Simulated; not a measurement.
CHBrOSi: several calculations on one system

Part 1: Relaxation

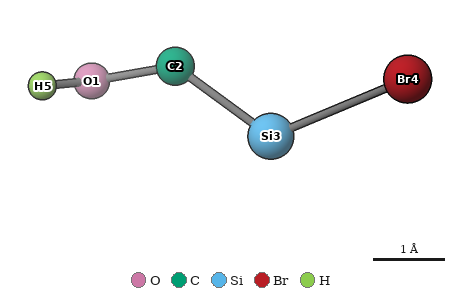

Starting structure of CHBrOSi. A ball-and-stick model, seen at a tilt.

The run was meant to prepare an end point of a later path (torsion) calculation, from a guessed geometry; whether the relaxed structure still is that end point isn't judged here.

Method: RKS PBE0-D4/def2-SVP.

Input
```yaml
crystal:
  periodic: [false, false, false]
  atoms:
    - { symbol: O, position_ang: [1.24752, 0.91911, 0.66401] }
    - { symbol: C, position_ang: [0.19624, 0.15439, 0.44395] }
    - { symbol: Si, position_ang: [-0.35203, -0.80824, -0.88132] }
    - { symbol: Br, position_ang: [-2.15626, -2.13183, -0.76707] }
    - { symbol: H, position_ang: [1.06453, 1.86657, 0.54042] }
basis:
  gaussian: { orbitals: def2-SVP }
hamiltonian:
  xc: pbe0
  dispersion: d4
relax:
  f_tol: 0.015
  max_steps: 40
```

Launched with:
```bash
dft run input.yaml --threads 1 --pin off --max-ram 2048MiB --backend cpu --events-out ev --progress --plain --runs-dir out
```

Question: Where does the relaxation end?

Answer: The energy falls by 0.393 eV in 20 accepted moves (22 points after the start). Largest force component: 1.5 eV/Å at the start, 0.0059 eV/Å at the end. The line search rejected the trial steps at points 4, 13 of the run, counted from 0. The largest move after the best rigid fit is that of Br4, 1.04 Å. By element the largest moves are Br 1.04 Å, Si 0.69 Å, C 0.60 Å, H 0.54 Å, O 0.46 Å. Some distances before and after: C2–Br4 3.497 → 2.737 Å, Si3–Br4 2.241 → 2.345 Å, O1–C2 1.318 → 1.266 Å, C2–Si3 1.727 → 1.738 Å. Bond angles that change, for instance: C2–Si3–Br4 123.1° → 82.8°, O1–C2–Si3 134.8° → 174.1°. The run took about 70 core-seconds on a shared host.

Final geometry:

```xyz
5

O     0.8565    0.7619    0.8455
C     0.4467    0.0032   -0.0810
Si    0.0470   -1.1141   -1.3506
Br   -1.9364   -1.3430   -0.1209
H     0.5862    1.6920    0.7071
```

After the run, drawn alike:

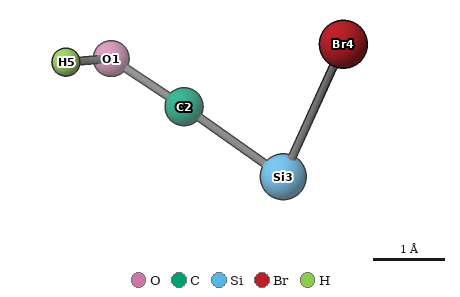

Part 2: Relaxation

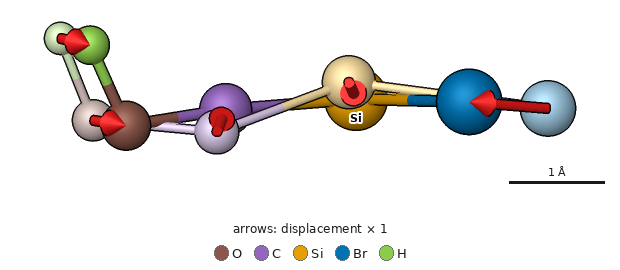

This is a relaxation of CHBrOSi. The starting structure is drawn faded, the final one solid; red arrows show the displacements, at their true length. The two geometries are superimposed by the best rigid fit.

Style: ball-and-stick. Shown at a tilt.

The run was meant to prepare an end point of a later path (torsion) calculation, from a guessed geometry; whether the relaxed structure still is that end point isn't judged here.

These are results of RKS PBE0-D4/def2-SVP, not measurements.

The input:
```yaml
crystal:
  periodic: [false, false, false]
  atoms:
    - { symbol: O, position_ang: [1.24752, 0.91911, 0.66401] }
    - { symbol: C, position_ang: [0.19624, 0.15439, 0.44395] }
    - { symbol: Si, position_ang: [-1.19568, -0.29431, 1.36309] }
    - { symbol: Br, position_ang: [-2.87931, -1.50785, 0.51874] }
    - { symbol: H, position_ang: [1.06453, 1.86657, 0.54042] }
basis:
  gaussian: { orbitals: def2-SVP }
hamiltonian:
  xc: pbe0
  dispersion: d4
relax:
  f_tol: 0.015
  max_steps: 40
```

Run as
```bash
dft run input.yaml --threads 1 --pin off --max-ram 2048MiB --backend cpu --events-out ev --progress --plain --runs-dir out
```

Q: Atoms of which element are displaced furthest, and by how much?

A: Bromine: up to 1.01 Å, against 0.73 Å for silicon.

Q: What did the optimiser do to the structure, and how much energy did it gain?

A: After 15 accepted moves (19 points after the start) the energy has fallen by 40.6 kJ/mol. The largest force component goes from 1.5 to 0.0045 eV/Å. The line search rejected the trial steps at points 3, 8, 15, 17 of the run, counted from 0. The atom that moves furthest after the best rigid fit is Br4 (1.01 Å). By element the largest moves are Br 1.01 Å, Si 0.73 Å, C 0.59 Å, O 0.48 Å, H 0.47 Å. Some distances before and after: C2–Br4 3.497 → 2.738 Å, Si3–Br4 2.241 → 2.345 Å, O1–C2 1.318 → 1.266 Å, C2–Si3 1.727 → 1.738 Å. Bond angles that change, for instance: C2–Si3–Br4 123.1° → 82.8°, O1–C2–Si3 134.8° → 174.1°. The run took of the order of 60 core-seconds on a shared host.

Part 3: Path

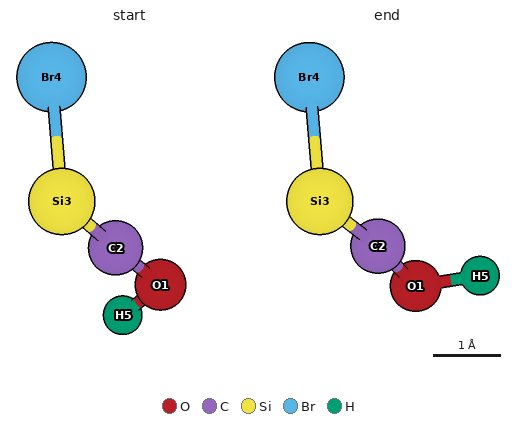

The two relaxed end points of a path for CHBrOSi. The picture is a ball-and-stick view, seen from a free direction.

Level of theory: RKS PBE0-D4/def2-SVP.

Input file:
```yaml
crystal:
  periodic: [false, false, false]
  atoms:
    - { symbol: O, position_ang: [0.888756, 0.737489, 0.833676] }
    - { symbol: C, position_ang: [0.439641, 0.024568, -0.110751] }
    - { symbol: Si, position_ang: [-0.01205, -1.023807, -1.420946] }
    - { symbol: Br, position_ang: [-1.896156, -1.402327, -0.077315] }
    - { symbol: H, position_ang: [0.579809, 1.664077, 0.775326] }
basis:
  gaussian: { orbitals: def2-SVP }
hamiltonian:
  xc: pbe0
  dispersion: d4
neb:
  order_check: false
  images: 5
  f_tol: 0.05
  max_iterations: 60
  initial_path: idpp
  final_atoms:
    - { symbol: O, position_ang: [0.51345387, 1.27572167, 0.37281132] }
    - { symbol: C, position_ang: [0.32137335, 0.19400229, -0.25544034] }
    - { symbol: Si, position_ang: [0.11541053, -1.20612683, -1.26367895] }
    - { symbol: Br, position_ang: [-1.90440217, -1.39178346, -0.08748083] }
    - { symbol: H, position_ang: [0.95416442, 1.12818633, 1.23377881] }
```

Launched with:
```bash
dft run input.yaml --threads 1 --pin off --max-ram 2048MiB --backend cpu --events-out ev --progress --plain --runs-dir out
```

### Predict the minimum-energy path and its barrier.

The barrier is about 41.2 kJ/mol in both directions, with image 3 at the top; the ends have the same energy. The motion is a rotation about the O1–C2 bond by about 90°, with a turn of about 85° about C2–Si3. No bond forms or breaks between the ends. Bond angles that change up to the highest image, for instance: C2–Si3–Br4 82.8° → 46.8°, O1–C2–Si3 174.1° → 148.8°. The band converged in 21 iterations, with a climbing image at the top. At the top, the vibrational analysis gives one imaginary mode (443i cm⁻¹), as a transition state must have.

Energies of the converged images:

```tsv
image	path (Å)	E (kJ/mol)
0	0.00	0.0
1	0.48	5.6
2	0.96	26.4
3	1.44	41.2
4	1.91	26.3
5	2.39	5.5
6	2.87	0.0
```

The geometry at the top of the path:

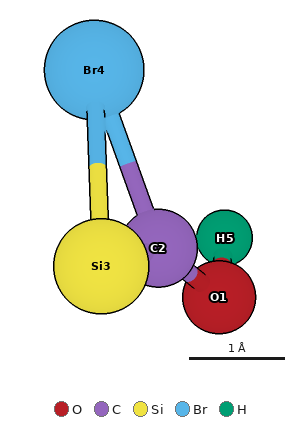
